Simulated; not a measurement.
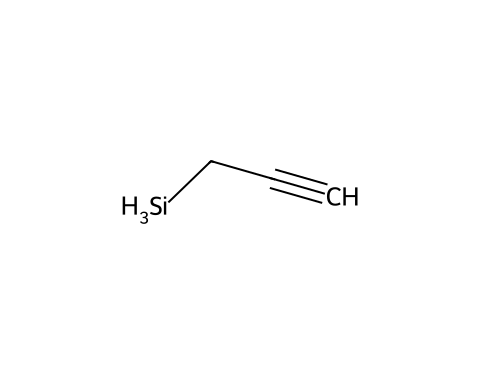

2D structure.

Question: Write the SMILES.

Answer: C#CC[SiH3]

Question: Give the formula, hydrogens included.

Answer: C3H6Si.

Question: An optimisation with PBE0-D4/def2-TZVP gave a structure of which point group?

Answer: Cs.

The parts below concern this one geometry. Atoms keep their numbers from picture to picture. The computed structure is the end point of a PBE0-D4/def2-TZVP optimisation.

### Shape

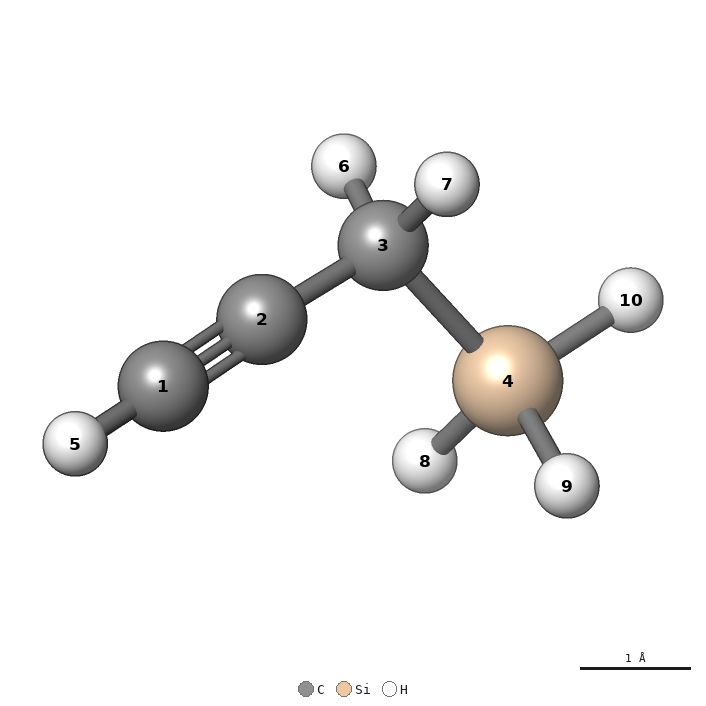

The atoms are numbered.

Give these bond angles: C2–C1–H5, C1–C2–C3, C2–C3–Si4, C2–C3–H6, Si4–C3–H6, C3–Si4–H8, C3–Si4–H10.

```json
{"angle": "C2–C1–H5", "degrees": "179.2"}
{"angle": "C1–C2–C3", "degrees": "177.4"}
{"angle": "C2–C3–Si4", "degrees": "110.9"}
{"angle": "C2–C3–H6", "degrees": "110.7"}
{"angle": "Si4–C3–H6", "degrees": "108.8"}
{"angle": "C3–Si4–H8", "degrees": "109.7"}
{"angle": "C3–Si4–H10", "degrees": "109.1"}
```

### Charges

The questions are on Mulliken charges. Properties computed with RKS r2SCAN-D4/def2-TZVPP.

Question: Which atom carries the highest charge (most positive or least negative)?

Answer: Si4 (0.31 e).

Question: And the lowest?

Answer: C2 (−0.32 e).

Give the Mulliken charges atom by atom.

```
atom  value (e)
  C1       0.08
  C2      −0.32
  C3      −0.28
 Si4       0.31
  H5       0.23
  H6       0.09
  H7       0.09
  H8      −0.06
  H9      −0.06
 H10      −0.07
```

### Vibrations

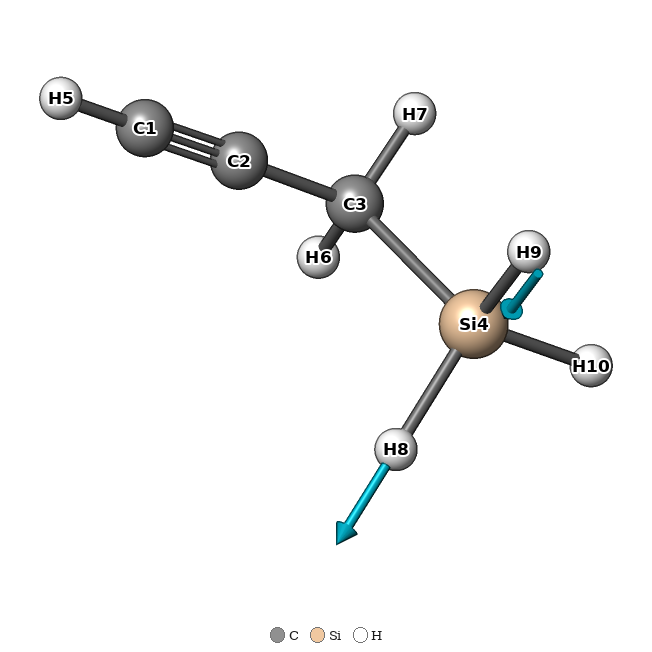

The arrows show one normal mode. Harmonic vibrations computed with RKS PBE0-D4/def2-TZVP at a stationary point of the same level.

Question: Describe the motion.

Answer: Mostly out-of-phase stretching of 2 Si–H bonds.

Question: At what wavenumber does it lie?

Answer: 2247 cm⁻¹; it is mode 21 of 24 counted from the lowest.

### Levels of theory compared

Program: an electronic-structure code.

Compare HOMO energy (eV) at these levels: B3LYP-D4/def2-TZVPP; BHLYP-D4/def2-TZVPP; BLYP-D4/def2-TZVPP; HSE06 (plane-wave form)-D4/def2-TZVPP; PBE-D4/def2-TZVPP; PBE0-D4/def2-TZVPP; SPW92 (LDA)/def2-TZVPP; r2SCAN-D4/def2-TZVPP; r2SCAN0-D4/def2-TZVPP; revPBE-D4/def2-TZVPP; ωB97M-V/def2-QZVPP; ωB97M-V/def2-TZVPP.

```json
{"level": "B3LYP-D4/def2-TZVPP", "HOMO energy (eV)": "−7.27"}
{"level": "BHLYP-D4/def2-TZVPP", "HOMO energy (eV)": "−8.53"}
{"level": "BLYP-D4/def2-TZVPP", "HOMO energy (eV)": "−6.17"}
{"level": "HSE06 (plane-wave form)-D4/def2-TZVPP", "HOMO energy (eV)": "−7.09"}
{"level": "PBE-D4/def2-TZVPP", "HOMO energy (eV)": "−6.32"}
{"level": "PBE0-D4/def2-TZVPP", "HOMO energy (eV)": "−7.49"}
{"level": "SPW92 (LDA)/def2-TZVPP", "HOMO energy (eV)": "−6.48"}
{"level": "r2SCAN-D4/def2-TZVPP", "HOMO energy (eV)": "−6.52"}
{"level": "r2SCAN0-D4/def2-TZVPP", "HOMO energy (eV)": "−7.63"}
{"level": "revPBE-D4/def2-TZVPP", "HOMO energy (eV)": "−6.26"}
{"level": "ωB97M-V/def2-QZVPP", "HOMO energy (eV)": "−9.72"}
{"level": "ωB97M-V/def2-TZVPP", "HOMO energy (eV)": "−9.71"}
```

Mulliken values depend strongly on the basis set and can even reverse the polarity of a bond.

Cost: 14 timed runs behind this (inputs of 10 atoms) needed 1.1 s to 1.9 min of wall time each (median 3 s), on 2 threads of AMD EPYC 9R14. For example: BLYP-D4/def2-TZVPP single point, 1.7 s; PBE-D4/def2-TZVPP single point, 2.1 s; BHLYP-D4/def2-TZVPP single point, 2.5 s; r2SCAN0-D4/def2-TZVPP single point, 3.6 s; wB97M-V/def2-QZVPP single point, 17 s; PBE0-D4/def2-TZVP vibrational analysis, 1.9 min. Launch command: `dft run in.yaml --threads 2 --pin off --events-out ev --progress --plain --max-ram 4352MiB`. This isn't a like-for-like benchmark. The hosts were shared, and the program was a development build.
